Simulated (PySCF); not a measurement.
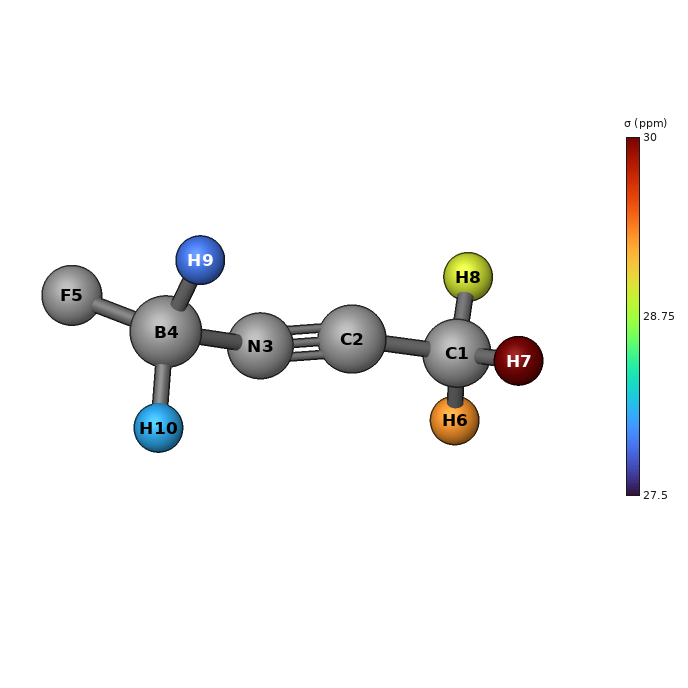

Atoms are coloured by their isotropic NMR shieldings (H only, the others grey). Geometry: a frame of a GFN2-xTB molecular-dynamics simulation, not a minimum. Method: GIAO PBE0/pcSseg-1 NMR shielding, non-relativistic, gas phase (PySCF 2.14.0).

Give the isotropic NMR shieldings of the H atoms atom by atom.

```json
{"atom": "H6", "σ (ppm)": "29.29"}
{"atom": "H7", "σ (ppm)": "29.99"}
{"atom": "H8", "σ (ppm)": "28.94"}
{"atom": "H9", "σ (ppm)": "27.87"}
{"atom": "H10", "σ (ppm)": "28.08"}
```

The PBE0/pcSseg-1 NMR shielding run behind this (10 atoms in its input) needed 19 s of wall time on one thread (processor not recorded).
